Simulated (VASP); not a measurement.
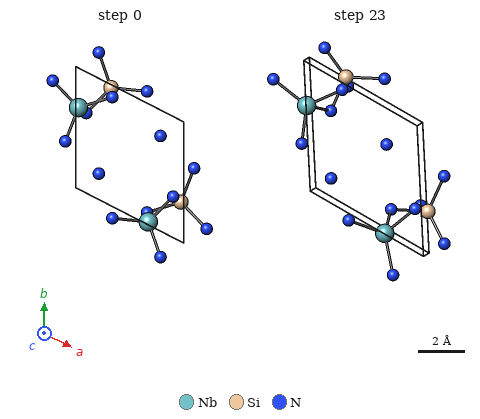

The structure of solid NbSiN$_{3}$ (a generated structure, set up in Cm) before (left) and after (right) a relaxation, at one scale.

The picture is a ball-and-stick view of the cell of the calculation, seen along the c axis.

The run lets cell and atoms move.

Computed with Kohn-Sham DFT of a periodic cell, PBE, VASP PAW PBE potentials, recommended in VASP 6.6.1.

Input
```
SYSTEM = NbSiN3
PREC = Normal
ENCUT = 520
EDIFF = 1E-4
ISMEAR = 0
SIGMA = 0.15
LREAL = Auto
LASPH = .True.
NELM = 60
ALGO = Fast
ISIF = 3
LWAVE = .False.
LCHARG = .False.
GGA = PE
IBRION = 2
NSW = 24
EDIFFG = -0.08
```

Run as
```bash
cat potpaw_PBE.64/Nb_sv/POTCAR potpaw_PBE.64/Si/POTCAR potpaw_PBE.64/N/POTCAR > POTCAR
mpirun -np 1 vasp_std > vasp.out
```

What changed between the two?

Answer. The relaxation stopped without meeting its thresholds, so the last structure isn't shown to be converged. The largest move relative to the cell is that of an N atom, 0.50 Å along [−2 −2 −1]. Largest moves by element: N 0.50 Å, Si 0.24 Å, Nb 0.24 Å. Cell: a = b 5.274 → 5.693 Å (+8.0 %), c 4.850 → 5.192 Å (+7.0 %), α 90.0° → 93.1°, β 90.0° → 93.1°, γ 117.1° → 122.7°. Volume +17.2 %. Near-neighbour distances that change, for instance: Nb–Nb 3.168 → 3.470 Å, N–Nb 1.716 → 1.994 Å, N–Nb 1.686 → 1.939 Å, N–Nb 1.794 → 2.022 Å. Bond angles that change, for instance: Nb–N–Nb 127.9° → 105.3°, N–Nb–N 111.4° → 96.5°, Nb–N–Si 115.8° → 101.5°. The space group stays Cm (No. 8). The energy falls by 1006 meV per atom in 23 geometry steps. Largest force component: 9.7 eV/Å at the start, 0.95 eV/Å at the end. The pressure goes from 77.26 to 0.81 GPa. At step 1 the optimiser overshot: the energy rose above the start, and later steps came back. The volume changes by over a tenth within one run on a fixed set of plane waves, so the end point should be relaxed again from the new cell. It ran on 1 thread of Intel(R) Xeon(R) 6975P-C (Granite Rapids), on a shared host.

Run time: the PBE cell relaxation behind this (10 atoms in its input) lasted 5.3 min of wall time on one MPI rank of Intel Xeon 6975P-C (Granite Rapids). The machine was shared with other jobs.
